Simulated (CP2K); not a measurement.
**PM6 run of C2H4AlFO (SMILES C=C[O][AlH][F])**

What is the vertical ionisation energy of C2H4AlFO at PM6? 

The results are computed with CP2K 2026.2.

3 further runs of the same task are left out: 1 that didn't finish, 2 set aside as unsound or not needed.

### 1 Starting point

C2H4AlFO: 9 atoms, total charge 0, spin state singlet. SMILES: `C=C[O][AlH][F]`. The shape is that of a PBE0-D4/def2-TZVP optimisation. This is one conformer, not always the lowest.

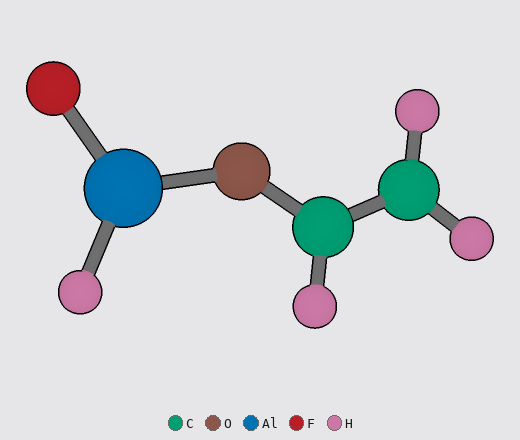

Viewed from a chosen angle; carbon teal, oxygen brown, aluminium blue, fluorine red, hydrogen pink.

### 2 The energy at PM6

Input file job.inp:

```
&GLOBAL
  PROJECT_NAME job
  RUN_TYPE ENERGY
  PRINT_LEVEL MEDIUM
&END GLOBAL
&FORCE_EVAL
  METHOD Quickstep
  &DFT
    &QS
      METHOD PM6
      EPS_DEFAULT 1.0E-10
      &SE
        &COULOMB
          CUTOFF [angstrom] 50
          RC_RANGE [angstrom] 0
        &END COULOMB
        &EXCHANGE
          CUTOFF [angstrom] 50
          RC_RANGE [angstrom] 0
        &END EXCHANGE
      &END SE
    &END QS
    &POISSON
      PERIODIC NONE
      POISSON_SOLVER ANALYTIC
    &END POISSON
    &SCF
      SCF_GUESS ATOMIC
      EPS_SCF 1.0E-06
      MAX_SCF 100
      ADDED_MOS 2
      &DIAGONALIZATION
        ALGORITHM STANDARD
      &END DIAGONALIZATION
      &MIXING
        METHOD DIRECT_P_MIXING
        ALPHA 0.4
      &END MIXING
    &END SCF
    &PRINT
      &MOMENTS
        PERIODIC F
        REFERENCE COM
        MAX_MOMENT 1
      &END MOMENTS
      &MO ON
        ENERGIES T
        OCCUPATION_NUMBERS T
        NDIGITS 6
        &EACH
          QS_SCF 0
        &END EACH
        ADD_LAST NUMERIC
      &END MO
      &HIRSHFELD OFF
      &END HIRSHFELD
    &END PRINT
  &END DFT
  &SUBSYS
    &CELL
      ABC 13.6 10.1 12.4
      PERIODIC NONE
    &END CELL
    &COORD
      C      4.958050     4.455200     7.462000
      C      5.792050     4.502400     6.433600
      O      7.010350     5.071800     6.497700
      Al     8.320850     5.334600     5.473300
      F      9.607650     6.116900     6.123100
      H      5.222350     4.880600     8.422200
      H      3.992350     3.983100     7.346600
      H      5.521050     4.072200     5.469300
      H      8.344350     4.874500     3.977800
    &END COORD
  &END SUBSYS
&END FORCE_EVAL
```

Started as:

```bash
$ OMP_NUM_THREADS=1 cp2k.psmp job.inp > job.out
```

Output:

```text
CP2K| version string:                                       CP2K version 2026.2
[...]
 GLOBAL| Method name                                                        CP2K
[...]
 GLOBAL| Run type                                                         ENERGY
[...]
                             - Atoms:                                          9
[...]
                             - Spherical basis functions:                     29
[...]
 Number of electrons:                                                         28
[...]
     1 P_Mix/Diag. 0.40E+00    0.0     0.80537930       -34.5570786479 -3.46E+01
[...]
    16 DIIS/Diag.  0.17E-06    0.0     0.00000021       -40.9474496379 -7.29E-12
  *** SCF run converged in    16 steps ***
  Core-core repulsion energy [eV]:                           1712.85127952580115
  Core Hamiltonian energy [eV]:                             -1870.03467017036610
  Two-electron integral energy [eV]:                        -1914.10675880046665
  Electronic energy [eV]:                                   -2827.08804957059965
  Total energy [eV]:                                        -1114.23677004479828
  Atomic reference energy [eV]:                              1109.44510960979619
  Heat of formation [kcal/mol]:                              -110.49832341034234
[...]
 SE_DIPOLE| Moment [Debye]          1.07293820       1.26017641       2.43536058
 SE_DIPOLE| Derivative [a.u.]       0.00000000       0.00000000       0.00000000
 ENERGY| Total FORCE_EVAL ( QS ) energy [hartree]            -40.947449637932863
[...]
```

It took 0.22 s on 1 thread of Arm Neoverse V2, shared host.

### 3 The doublet cation

Input file gas.inp:

```
&GLOBAL
  PROJECT_NAME gas
  RUN_TYPE ENERGY
  PRINT_LEVEL MEDIUM
&END

&FORCE_EVAL
  METHOD QUICKSTEP
  &DFT
    CHARGE 1
    MULTIPLICITY 2
    LSD T
    ! Quickstep
    &QS
      METHOD PM6
      EPS_DEFAULT 1.0E-10
      &SE
        &COULOMB
          CUTOFF [angstrom] 50
          RC_RANGE [angstrom] 0
        &END
        &EXCHANGE
          CUTOFF [angstrom] 50
          RC_RANGE [angstrom] 0
        &END
      &END
    &END
    ! no periodic images
    &POISSON
      PERIODIC NONE
      POISSON_SOLVER ANALYTIC
    &END
    &SCF
      SCF_GUESS ATOMIC
      EPS_SCF 1.0E-06
      MAX_SCF 100
      ADDED_MOS 2
      &DIAGONALIZATION
        ALGORITHM STANDARD
      &END
      &MIXING
        METHOD DIRECT_P_MIXING
        ALPHA 0.4
      &END
    &END
    &PRINT
      &MOMENTS
        PERIODIC F
        REFERENCE COM
        MAX_MOMENT 1
      &END
      &MO ON
        ENERGIES T
        OCCUPATION_NUMBERS T
        NDIGITS 6
        &EACH
          QS_SCF 0
        &END
        ADD_LAST NUMERIC
      &END
      &HIRSHFELD OFF
      &END
    &END
  &END
  &SUBSYS
    ! vacuum box
    &CELL
      ABC 13.6 10.1 12.4
      PERIODIC NONE
    &END
    &COORD
      C      4.958050     4.455200     7.462000
      C      5.792050     4.502400     6.433600
      O      7.010350     5.071800     6.497700
      Al     8.320850     5.334600     5.473300
      F      9.607650     6.116900     6.123100
      H      5.222350     4.880600     8.422200
      H      3.992350     3.983100     7.346600
      H      5.521050     4.072200     5.469300
      H      8.344350     4.874500     3.977800
    &END
  &END
&END
```

Started as:

```bash
$ OMP_NUM_THREADS=1 cp2k.psmp -i gas.inp > gas.out 2>&1
```

Output:

```text
CP2K| version string:                                       CP2K version 2026.2
[...]
 GLOBAL| Method name                                                        CP2K
[...]
 GLOBAL| Run type                                                         ENERGY
[...]
                             - Atoms:                                          9
[...]
                             - Spherical basis functions:                     29
[...]
 Number of electrons:                                                         14
[...]
     1 P_Mix/Diag. 0.40E+00    0.0     0.36957784       -34.8437909576 -3.48E+01
[...]
    21 DIIS/Diag.  0.21E-06    0.0     0.00000058       -40.6091300150 -4.16E-12
  *** SCF run converged in    21 steps ***
  Core-core repulsion energy [eV]:                           1712.85127952580115
  Core Hamiltonian energy [eV]:                             -1827.78159770111256
  Two-electron integral energy [eV]:                        -1980.20061348785021
  Electronic energy [eV]:                                   -2817.88190444503743
  Total energy [eV]:                                        -1105.03062491923629
  Atomic reference energy [eV]:                              1109.44510960979619
  Heat of formation [kcal/mol]:                               101.80044342547217
[...]
 SE_DIPOLE| Moment [Debye]          8.04368262       3.57314687      -0.13918367
 SE_DIPOLE| Derivative [a.u.]       0.00000000       0.00000000       0.00000000
 ENERGY| Total FORCE_EVAL ( QS ) energy [hartree]            -40.609130015009910
[...]
```

It took 0.24 s on 1 thread of Arm Neoverse V2, shared host.

### 4 Summary of results

Level: PM6.

```
                                          quantity            value
                    singlet C2H4AlFO: total energy     -40.94745 Eh
                   singlet C2H4AlFO: dipole moment           2.94 D
                     singlet C2H4AlFO: HOMO energy         -9.66 eV
                     singlet C2H4AlFO: LUMO energy          0.97 eV
                   singlet C2H4AlFO: HOMO–LUMO gap         10.63 eV
               singlet C2H4AlFO: heat of formation  -110.5 kcal/mol
                      doublet cation: total energy     -40.60913 Eh
doublet cation: HOMO energy (highest over α and β)        -16.56 eV
 doublet cation: LUMO energy (lowest over α and β)         -8.79 eV
                 doublet cation: heat of formation   101.8 kcal/mol
vertical ionisation energy (to the doublet cation)         9.206 eV
```

In words: Removing an electron at fixed nuclei costs 9.21 eV (888 kJ/mol).
